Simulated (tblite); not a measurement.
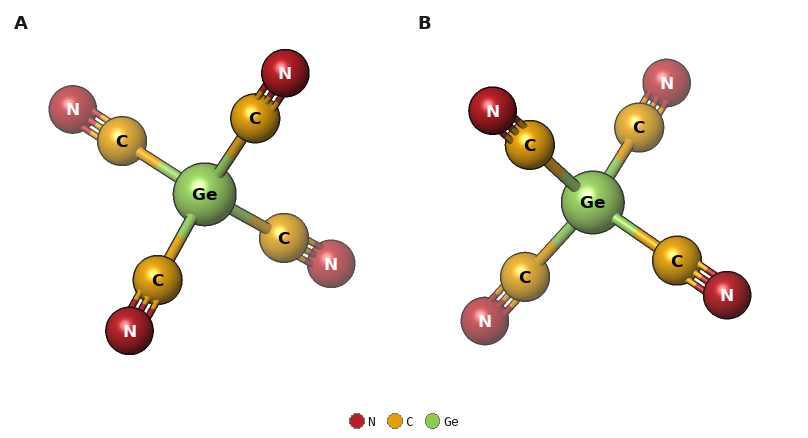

Depth is shown by fading: the farther an atom, the more it takes the colour of the background. The geometry was computed by an optimisation with GFN2-xTB. A GFN2-xTB frequency run at this geometry shows a minimum.

Q: Can A be turned into B by a rotation alone?

A: Yes. They are the same structure, C4GeN4 (N#[C][Ge]([C]#N)([C]#N)[C]#N), seen from two directions. With point group Td it is achiral, so its mirror image would be the same too.
